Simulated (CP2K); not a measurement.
# SiHF (SMILES F[SiH]) at GFN1-xTB

Aim: the vertical ionisation energy of SiHF at GFN1-xTB, from 2 runs. 

The results are computed with CP2K 2026.2.

2 further runs of the same task are left out: 2 that didn't finish.

**1. The molecule**

SiHF: 3 atoms, total charge 0, spin state singlet. SMILES: `F[SiH]`. The coordinates come from a PBE0-D4/def2-TZVP relaxation.

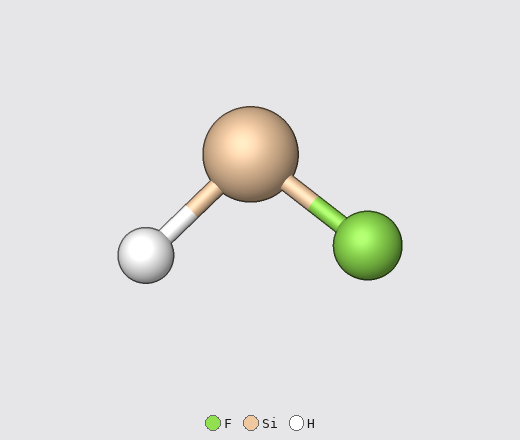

The structure, seen from a chosen angle (fluorine green, silicon light orange, hydrogen white).

**2. A single-point energy at GFN1-xTB**

Contents of run.inp:

```
&GLOBAL
  PROJECT_NAME run
  RUN_TYPE ENERGY
  PRINT_LEVEL MEDIUM
&END

&FORCE_EVAL
  METHOD Quickstep
  &DFT
    &QS
      METHOD XTB
      EPS_DEFAULT 1.0E-10
      &XTB
        GFN_TYPE TBLITE
        &TBLITE
          METHOD GFN1
        &END
        CHECK_ATOMIC_CHARGES F
      &END
    &END
    &POISSON
      PERIODIC NONE
      POISSON_SOLVER ANALYTIC
    &END
    &SCF
      SCF_GUESS ATOMIC
      EPS_SCF 1.0E-06
      MAX_SCF 150
      ADDED_MOS 2
      &DIAGONALIZATION
        ALGORITHM STANDARD
      &END
      &MIXING
        METHOD DIRECT_P_MIXING
        ALPHA 0.4
      &END
      &SMEAR ON
        METHOD FERMI_DIRAC
        ELECTRONIC_TEMPERATURE [K] 300
      &END
    &END
    &PRINT
      &MOMENTS
        PERIODIC F
        REFERENCE COM
        MAX_MOMENT 1
      &END
      &MO ON
        ENERGIES T
        OCCUPATION_NUMBERS T
        NDIGITS 6
        &EACH
          QS_SCF 0
        &END
        ADD_LAST NUMERIC
      &END
      &HIRSHFELD OFF
      &END
    &END
  &END
  &SUBSYS
    &CELL
      ABC 10 9.3 9
      PERIODIC NONE
    &END
    &COORD
      F     -1.090200     0.024400    -0.602300
      Si     0.186800     0.629400     0.173800
      H      0.892400    -0.718600     0.415300
    &END
    &TOPOLOGY
      &CENTER_COORDINATES
      &END
    &END
  &END
&END
```

On the command line:

```
OMP_NUM_THREADS=1 cp2k.psmp -i run.inp > run.out 2>&1
```

Standard output, shortened:

```text
CP2K| version string:                                       CP2K version 2026.2
[...]
 GLOBAL| Method name                                                        CP2K
[...]
 GLOBAL| Run type                                                         ENERGY
[...]
                             - Atoms:                                          3
[...]
                             - Spherical basis functions:                     15
[...]
 Number of electrons:                                                         12
[...]
  *** SCF run converged in    11 steps ***
[...]
  Fermi energy:                                                -0.28832816464167
[...]
 TB_DIPOLE| Moment [Debye]          1.09960131       1.52663621       0.78027248
 TB_DIPOLE| Derivative [a.u.]       0.00000000       0.00000000       0.00000000
[...]
 ENERGY| Total FORCE_EVAL ( QS ) energy [hartree]             -7.539178658016863
[...]
```

It took 1.1 s on 1 thread of Intel Xeon at 2.70GHz, shared host; peak memory 0.19 GiB.

**3. The doublet cation, same level**

Contents of calc.inp:

```
&GLOBAL
    PROJECT_NAME calc
    RUN_TYPE ENERGY
    PRINT_LEVEL MEDIUM
&END

&FORCE_EVAL
    METHOD Quickstep
    &DFT
        CHARGE 1
        MULTIPLICITY 2
        SPIN_POLARIZED T
        ! Quickstep
        &QS
            METHOD XTB
            EPS_DEFAULT 1.0E-10
            &XTB
                GFN_TYPE TBLITE
                &TBLITE
                    METHOD GFN1
                &END
                CHECK_ATOMIC_CHARGES F
            &END
        &END
        &POISSON
            PERIODIC NONE
            POISSON_SOLVER ANALYTIC
        &END
        ! self-consistent field
        &SCF
            SCF_GUESS ATOMIC
            EPS_SCF 1.0E-06
            MAX_SCF 150
            ADDED_MOS 2
            &DIAGONALIZATION
                ALGORITHM STANDARD
            &END
            &MIXING
                METHOD DIRECT_P_MIXING
                ALPHA 0.4
            &END
            &SMEAR ON
                METHOD FERMI_DIRAC
                ELECTRONIC_TEMPERATURE [K] 300
                FIXED_MAGNETIC_MOMENT 1.0
            &END
        &END
        ! extra output
        &PRINT
            &MOMENTS
                PERIODIC F
                REFERENCE COM
                MAX_MOMENT 1
            &END
            &MO ON
                ENERGIES T
                OCCUPATION_NUMBERS T
                NDIGITS 6
                &EACH
                    QS_SCF 0
                &END
                ADD_LAST NUMERIC
            &END
            &HIRSHFELD OFF
            &END
        &END
    &END
    ! structure
    &SUBSYS
        ! vacuum box
        &CELL
            ABC 10 9.3 9
            PERIODIC NONE
        &END
        &COORD
            F     -1.090200     0.024400    -0.602300
            Si     0.186800     0.629400     0.173800
            H      0.892400    -0.718600     0.415300
        &END
        &TOPOLOGY
            &CENTER_COORDINATES
            &END
        &END
    &END
&END
```

On the command line:

```
OMP_NUM_THREADS=1 cp2k.psmp calc.inp > calc.out
```

Standard output, shortened:

```text
CP2K| version string:                                       CP2K version 2026.2
[...]
 GLOBAL| Method name                                                        CP2K
[...]
 GLOBAL| Run type                                                         ENERGY
[...]
                             - Atoms:                                          3
[...]
                             - Spherical basis functions:                     15
[...]
 Number of electrons:                                                          6
[...]
  *** SCF run converged in    20 steps ***
[...]
  Fermi energy:                                                -0.63412592496737
[...]
 TB_DIPOLE| Moment [Debye]          3.68340608       0.13639056       2.05946550
 TB_DIPOLE| Derivative [a.u.]       0.00000000       0.00000000       0.00000000
[...]
 ENERGY| Total FORCE_EVAL ( QS ) energy [hartree]             -7.033343560135520
[...]
```

Run time: 1.2 s. Hardware: 1 thread of Intel Xeon at 2.70GHz, shared host; peak memory 0.19 GiB.

**4. Outcome**

Level: GFN1-xTB.

| quantity | value |
| --- | --- |
| singlet SiHF: total energy | -7.53918 Eh |
| singlet SiHF: dipole moment (from atomic charges alone) | 2.04 D |
| singlet SiHF: HOMO energy | -9.93 eV |
| singlet SiHF: LUMO energy | -6.93 eV |
| singlet SiHF: HOMO–LUMO gap | 2.99 eV |
| singlet SiHF: dispersion energy | -0.91 kJ/mol |
| doublet cation: total energy | -7.03334 Eh |
| doublet cation: HOMO energy (highest over α and β) | -18.51 eV |
| doublet cation: LUMO energy (lowest over α and β) | -17.73 eV |
| doublet cation: dispersion energy | -0.91 kJ/mol |
| vertical ionisation energy (to the doublet cation) | 13.764 eV |

**Reading.** Removing an electron at fixed nuclei costs 13.76 eV (1328 kJ/mol). No empirical shift is applied, and without it xTB methods put this difference several eV too high. The dipole (singlet SiHF) comes from point charges on the atoms alone, without atomic dipoles, so it is partial.
